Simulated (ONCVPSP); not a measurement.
**Nickel: generating and testing an ONCV potential**

Do these settings give a usable potential? It is generated, then checked for transferability, scattering, ghosts and hardness.

The numbers are computed with ONCVPSP 4.0.1.1 (patched build) (PBE, scalar-relativistic, spin-unpolarised reference atom).

**1. The design**

The settings as typed:

```
element                 : nickel (Ni, Z = 28)
type                    : optimised norm-conserving Vanderbilt (ONCV)
frozen core             : [Ar]
valence charge          : 10
reference configuration : 3d8 4s2
partial waves           : 4s: rc 2.40 bohr, ncon 3, nbas 7, qcut 2.4 1/bohr, 1 projector; p scattering state at 0.05 Ha: rc 2.10 bohr, ncon 3, nbas 6, qcut 4.6 1/bohr, 3 projectors, debl 4 Ha; 3d: rc 1.20 bohr, ncon 4, nbas 9, qcut 11.6 1/bohr, 2 projectors, debl 1.3 Ha
local potential         : polynomial inside 0.80 bohr (lpopt 5, dvloc0 0 Ha)
core correction         : Teter function, parameters optimised by the program
```

An earlier all-electron run gives the scale for the radii.

All-electron outer shells of the reference configuration (PBE, scalar-relativistic, ld1.x):

```csv
shell,level (eV),outermost node (bohr),outermost maximum (bohr)
3p,-71.39,0.27,0.65
3d,-8.87,–,0.63
4s,-5.64,0.92,2.24
4p,-1.22,1.00,3.17
```

**2. Generating the potential**

File Ni.dat:

```
# ATOM AND REFERENCE CONFIGURATION
# atsym  z   nc   nv     iexc    psfile
  Ni 28.00    5    2        4      upf
#
#   n    l    f
    1    0    2.00
    2    0    2.00
    2    1    6.00
    3    0    2.00
    3    1    6.00
    3    2    8.00
    4    0    2.00
#
# PSEUDOPOTENTIAL AND OPTIMIZATION
# lmax
    2
#
#   l,   rc,      ep,       ncon, nbas, qcut
    0    2.40    0.00    3    7    2.40
    1    2.10    0.05    3    6    4.60
    2    1.20    0.00    4    9   11.60
#
# LOCAL POTENTIAL
# lloc, lpopt,  rc(5),   dvloc0
    4    5    0.80    0.00
#
# VANDERBILT-KLEINMAN-BYLANDER PROJECTORs
# l, nproj, debl
    0    1    2.70
    1    3    4.00
    2    2    1.30
#
# MODEL CORE CHARGE
# icmod, fcfact, rcfact
    4    0.60    0.00
#
# LOG DERIVATIVE ANALYSIS
# epsh1, epsh2, depsh
   -2.00    5.00    0.02
#
# OUTPUT GRID
# rlmax, drl
    6.00    0.01
#
# TEST CONFIGURATIONS
# ncnf
    4
# nvcnf
#   n    l    f
    2
    3    2    8.00
    4    0    1.00
#
    2
    3    2    8.00
    4    0    0.00
#
    2
    3    2    7.00
    4    0    0.00
#
    2
    3    2    8.00
    4    0    1.50
#
```

Command:

```
oncvpsp.x < Ni.dat > Ni.out
```

Output in Ni.out (without the consistency checks and plot data):

```text
ONCVPSP  (Optimized Norm-Conservinng Vanderbilt PSeudopotential)
scalar-relativistic version 4.0.1.1, modified

#   n    l    f        energy (Ha)
    1    0    2.00    -3.0179302E+02
    2    0    2.00    -3.6081658E+01
    2    1    6.00    -3.1041524E+01
    3    0    2.00    -4.0813551E+00
    3    1    6.00    -2.6234603E+00
    3    2    8.00    -3.2611809E-01
    4    0    2.00    -2.0737762E-01

Reference configufation results
  iterations    31
  all-electron total energy (Ha)   -1.52053716D+03

Begin loop to  construct optimized pseudo wave functions
and semi-local pseudopoentials for all angular momenta

Calculating optimized projector #   1

 for l=   0

    Fraction of norm inside rc  0.411481
    Optimizing pswf for qcut=   2.41 a_B^-1,  ecut=   2.90 Ha
    Residual kinetic energy error=  2.38D-03 Ha

    Energy error per electron        Cutoff
         Ha          eV             Ha
         0.01000     0.27211        1.57
         0.00100     0.02721        5.78
         0.00010     0.00272       23.42
         0.00001     0.00027       46.71

   Wellstate for l =  1  n =  4
     eigenvalue =   0.0500
     asymptotic potential =   0.5500
     half-point radius =  4.6396

   Wellstate for l =  1  n =  7
     eigenvalue =   4.0500
     asymptotic potential =   4.5500
     half-point radius =  4.0922

   Wellstate for l =  1  n =  8
     eigenvalue =   8.0500
     asymptotic potential =   8.5500
     half-point radius =  3.5875

Calculating optimized projector #   1

 for l=   1

    Fraction of norm inside rc  0.206522
    Optimizing pswf for qcut=   4.60 a_B^-1,  ecut=  10.57 Ha
    Residual kinetic energy error=  1.25D-06 Ha

    Energy error per electron        Cutoff
         Ha          eV             Ha
         0.01000     0.27211        1.27
         0.00100     0.02721        4.67
         0.00010     0.00272        6.92
         0.00001     0.00027        8.70

Calculating optimized projector #   2

 for l=   1

    Fraction of norm inside rc  0.107768
    Optimizing pswf for qcut=   4.60 a_B^-1,  ecut=  10.57 Ha
    Residual kinetic energy error=  3.59D-04 Ha

    Energy error per electron        Cutoff
         Ha          eV             Ha
         0.01000     0.27211        8.52
         0.00100     0.02721       10.03
         0.00010     0.00272       12.99
         0.00001     0.00027       42.19

Calculating optimized projector #   3

 for l=   1

    Fraction of norm inside rc  0.113265
    Optimizing pswf for qcut=   4.60 a_B^-1,  ecut=  10.57 Ha
    Residual kinetic energy error=  1.33D-01 Ha

    Energy error per electron        Cutoff
         Ha          eV             Ha
         0.01000     0.27211       18.09
         0.00100     0.02721       24.03
         0.00010     0.00272       39.39
         0.00001     0.00027       85.94

   Wellstate for l =  2  n =  4
     eigenvalue =   0.9739
     asymptotic potential =   1.4739
     half-point radius =  2.9998

Calculating optimized projector #   1

 for l=   2

    Fraction of norm inside rc  0.721903
    Optimizing pswf for qcut=  11.60 a_B^-1,  ecut=  67.25 Ha
    Residual kinetic energy error=  8.21D-05 Ha

    Energy error per electron        Cutoff
         Ha          eV             Ha
         0.01000     0.27211       50.51
         0.00100     0.02721       58.98
         0.00010     0.00272       66.91
         0.00001     0.00027      201.62

Calculating optimized projector #   2

 for l=   2

    Fraction of norm inside rc  0.104234
    Optimizing pswf for qcut=  11.60 a_B^-1,  ecut=  67.25 Ha
    Residual kinetic energy error=  5.74D-05 Ha

    Energy error per electron        Cutoff
         Ha          eV             Ha
         0.01000     0.27211       47.16
         0.00100     0.02721       57.55
         0.00010     0.00272       65.33
         0.00001     0.00027       97.83

Construct Vanderbilt / Kleinmman-Bylander projectors

B matrix Hermiticity error, ll=   1
   1   2    1.2579E-04
   1   3   -8.9657E-05
   2   3    2.1498E-04

  Orthonormal projector coefficients  1.1548E+01  2.2470E+00  3.3700E-01

B matrix Hermiticity error, ll=   2
   1   2    1.6454E-04

  Orthonormal projector coefficients -7.5169E+00 -3.1510E+00

Model core correction analysis
  based on d2Exc/dn_idn_j

d2excae - all-electron derivatives

   -2.657990D-02   -6.554948D-03
   -6.553522D-03   -3.205955D-02

d2excps - pseudofunction derivatives with no core correction

   -4.554838D-02   -7.965232D-03
   -7.963469D-03   -3.207239D-02

rms 2nd derivative error    9.536512E-03

rmatch, rhocmatch    1.0203    5.4224

Coarse scan for minimum error
  matrix elements: rms 2nd-derivative errors (mHa)
  column index : amplitude prefactor to rhocmatch
  row index : scale prefactor to rmatch

         1.500  2.000  2.500  3.000  3.500  4.000  4.500  5.000  5.500  6.000

  1.0    8.376  8.061  7.753  7.451  7.155  6.866  6.587  6.317  6.059  5.812
  1.1    8.013  7.598  7.198  6.813  6.441  6.082  5.739  5.411  5.098  4.800
  1.2    7.626  7.109  6.619  6.153  5.709  5.287  4.886  4.506  4.146  3.805
  1.3    7.225  6.611  6.037  5.499  4.993  4.517  4.069  3.648  3.253  2.882
  1.4    6.823  6.120  5.474  4.877  4.322  3.808  3.331  2.889  2.482  2.110
  1.5    6.432  5.656  4.954  4.316  3.736  3.209  2.735  2.316  1.954  1.660
  1.6    6.068  5.238  4.506  3.859  3.292  2.805  2.403  2.098  1.899  1.814
  1.7    5.747  4.896  4.173  3.571  3.087  2.729  2.502  2.407  2.428  2.541
  1.8    5.495  4.670  4.023  3.543  3.230  3.077  3.065  3.163  3.340  3.567
  1.9    5.345  4.617  4.121  3.838  3.739  3.788  3.943  4.169  4.436  4.724

Nelder-Mead iteration
 converged in  31 steps
amplitude prefactor, scale prefactor
   17.7600    1.1234

Optimized Teter model core charge

d2excps - pseudofunction derivatives with core correction

   -2.655463D-02   -6.860626D-03
   -6.858813D-03   -3.158240D-02

rms 2nd derivative error    3.220837E-04

Pseudoatom total energy  -38.375199

Diagnostic tests using Vanderbilt-Kleinman-Bylander pseudopotentials
  1 or more projectors used as specified by nproj input data

   l    rcore       rmatch      e in        delta e   norm test  slope test

   0   2.4000811   2.4729527  -0.2073776   0.0000474   1.0000421   1.0011038

   1   2.1041192   2.1680048   0.0500000  -0.0000189   1.0000325   1.0000325
   1   2.1041192   2.1680048   4.0500000  -0.0000895   1.0001964   1.0001964
   1   2.1041192   2.1680048   8.0500000   0.0001417   1.0002323   1.0002323

   2   1.2063078   1.2429339  -0.3261181  -0.0000062   1.0001291   1.0001380
   2   1.2063078   1.2429339   0.9738819  -0.0000018   1.0002874   1.0002874

 Testing for bound ghosts
   n   l    E NL Schr. Eq   E Basis Diag.   E Cutoff

       0                       -6.953004     21.73  WARNING - GHOST(-)
   1   0       -0.207330       -0.204531     21.73

   2   1       -0.045029       -0.004627     49.66

   3   2       -0.326124       -0.319426    304.56

 Testing for highly-localized positive-energy ghosts
       l    <radius>/rc     E Basis Diag.   E Cutoff

       1        0.285032        6.812614     49.66  WARNING - GHOST(+)

Test configuration 0

   n   l     f        eae           eps        diff
   1   0  2.0000 -301.79302479
   2   0  2.0000  -36.08165790
   2   1  6.0000  -31.04152425
   3   0  2.0000   -4.08135507
   3   1  6.0000   -2.62346029
   3   2  8.0000   -0.32611809   -0.32612429   -6.20D-06
   4   0  2.0000   -0.20737762   -0.20733018    4.74D-05

    Total energies and differences
      AE_ref= -1.52053716D+03  AE_tst= -1.52053716D+03  dif=  0.00D+00
      PS_ref= -3.83751994D+01  PS_tst= -3.83751994D+01  dif= -2.13D-13
      PSP excitation error=  2.13D-13

Test configuration 1

   n   l     f        eae           eps        diff
   1   0  2.0000 -302.12970706
   2   0  2.0000  -36.41105929
   2   1  6.0000  -31.37153017
   3   0  2.0000   -4.41610021
   3   1  6.0000   -2.95872329
   3   2  8.0000   -0.65871516   -0.65840577    3.09D-04
   4   0  1.0000   -0.48450941   -0.48437834    1.31D-04

    Total energies and differences
      AE_ref= -1.52053716D+03  AE_tst= -1.52019455D+03  dif=  3.43D-01
      PS_ref= -3.83751994D+01  PS_tst= -3.80326669D+01  dif=  3.43D-01
      PSP excitation error=  7.87D-05

Test configuration 2

   n   l     f        eae           eps        diff
   1   0  2.0000 -302.52322818
   2   0  2.0000  -36.79354193
   2   1  6.0000  -31.75492161
   3   0  2.0000   -4.80484065
   3   1  6.0000   -3.34774717
   3   2  8.0000   -1.04241554   -1.04518176   -2.77D-03

    Total energies and differences
      AE_ref= -1.52053716D+03  AE_tst= -1.51955692D+03  dif=  9.80D-01
      PS_ref= -3.83751994D+01  PS_tst= -3.73947059D+01  dif=  9.80D-01
      PSP excitation error= -2.51D-04

Test configuration 3

   n   l     f        eae           eps        diff
   1   0  2.0000 -303.27509033
   2   0  2.0000  -37.56643301
   2   1  6.0000  -32.52586860
   3   0  2.0000   -5.53382286
   3   1  6.0000   -4.06840434
   3   2  7.0000   -1.72953876   -1.74952810   -2.00D-02

    Total energies and differences
      AE_ref= -1.52053716D+03  AE_tst= -1.51818005D+03  dif=  2.36D+00
      PS_ref= -3.83751994D+01  PS_tst= -3.60076118D+01  dif=  2.37D+00
      PSP excitation error= -1.05D-02

Test configuration 4

   n   l     f        eae           eps        diff
   1   0  2.0000 -301.95350152
   2   0  2.0000  -36.23898583
   2   1  6.0000  -31.19911405
   3   0  2.0000   -4.24116771
   3   1  6.0000   -2.78353823
   3   2  8.0000   -0.48517098   -0.48485131    3.20D-04
   4   0  1.5000   -0.34100907   -0.34088297    1.26D-04

    Total energies and differences
      AE_ref= -1.52053716D+03  AE_tst= -1.52040054D+03  dif=  1.37D-01
      PS_ref= -3.83751994D+01  PS_tst= -3.82386062D+01  dif=  1.37D-01
      PSP excitation error=  3.06D-05
```

It took 7.6 s on 1 thread of Neoverse-N1, shared host.

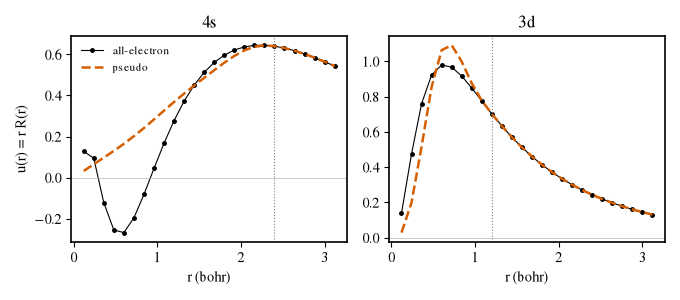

Bound waves of the atom and their pseudo partners (4s, 3d), with the matching radii dotted. The curves join 26 sampled radii, too few to resolve the innermost nodes.

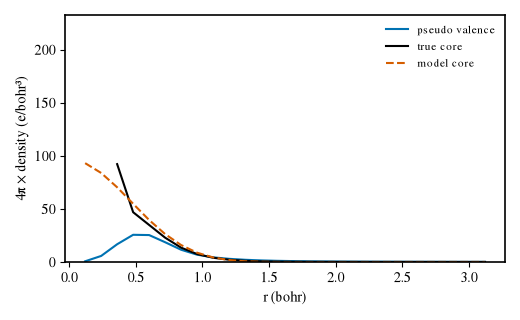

Valence density, true core and model core. The true core is left out near the nucleus, where the program caps it.

**3. The configuration tests of the same run**

Energies count from the reference configuration 3d8 4s2; the error is all-electron less pseudo.

```csv
valence configuration,charge,ΔE all-electron (eV),error AE − PS (meV)
3d8 4s1,+1,9.323,+2.1
3d8 4s0,+2,26.674,-6.8
3d7 4s0,+3,64.140,-286
3d8 4s1.5,+0.5,3.718,+0.8
```

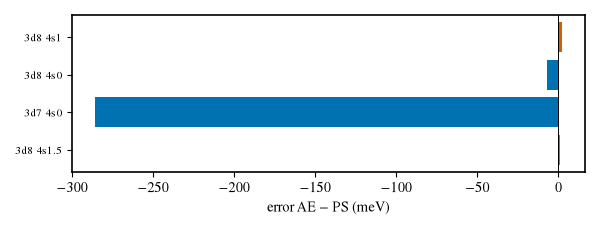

Error of the potential in each test configuration.

**4. Logarithmic derivatives**

Taken from the files of the generation run. The phase is arctan(r·R′/R) of the radial function R, unwrapped, with energies in Ha. A pole is an energy at which the radial function vanishes at the test radius. The pseudo phase is shifted by a multiple of π to meet the all-electron one at the reference energy. Levels narrower than the energy grid can be missing from the poles. The last column is the largest difference on the grid between −0.5 and +0.5 Ha.

```tsv
channel	radius (bohr)	reference (Ha)	poles AE	poles PS	window around the reference with phases within 0.05 rad (Ha)	largest difference near zero (rad)
s	2.43	-0.21	0.83	0.67, 2.53	below 0.7	0.016
p	2.13	0.05	2.17	2.16	the whole range	0.003
d	1.22	-0.33	0.82	0.82	the whole range	0.000
```

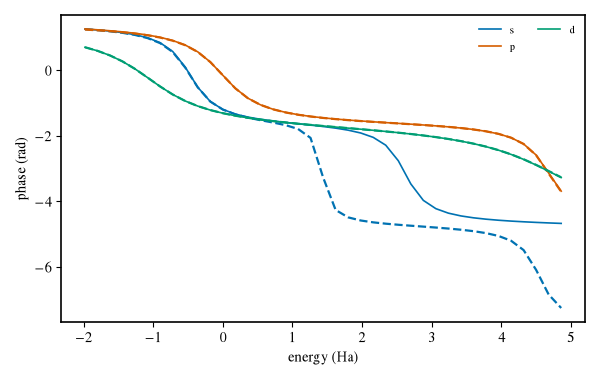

All-electron (solid) and pseudo (dashed) phases against energy.

**5. Plane-wave cutoff and ghosts**

From the same output: the cutoffs (Ha) at which the residual kinetic energy of the hardest occupied pseudo-wave falls to 1 and 0.1 mHa per electron are 59 Ha and 67 Ha.

The program's own ghost test: GHOST(-) flagged for s at -189.2 eV; GHOST(+) flagged for p at 185.4 eV.

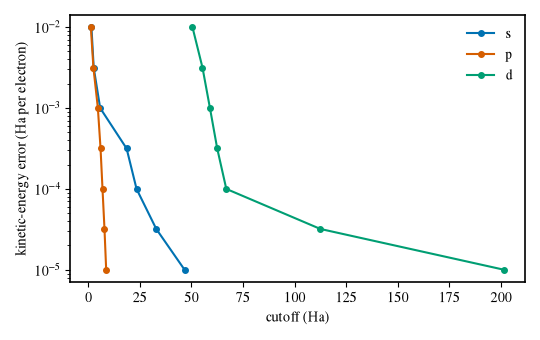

Convergence profile of the first projector's wave in each channel.

**6. What came out**

```
                                                quantity                  value
  cutoffs for 1 and 0.1 mHa per electron, occupied waves        59 Ha and 67 Ha
                                            bound ghosts        s at -189.20 eV
                                          GHOST(+) flags            p at 185 eV
                            largest test error (AE − PS)  -286 meV, for 3d7 4s0
largest phase difference near zero energy, channels read              0.016 rad
 rms error of d²Exc/dn², without and with the model core      9.54 and 0.32 mHa
```

A bound ghost (s) makes it unfit for use: electrons can fall into a state that the atom doesn't have. By total energies transferability is poor: the largest error is 286 meV on 64.1 eV, for 3d7 4s0. That test lies far up in energy; among those under 40 eV, nearer to bonding, the largest error is 6.8 meV. It counts as hard, with 59 Ha needed at the looser tolerance. At the looser tolerance the 3d wave is the slowest; 4s needs 6 Ha. Near zero energy the phases of the channels with partial waves agree within 0.016 rad. The program also flags highly localised states, GHOST(+) (p).
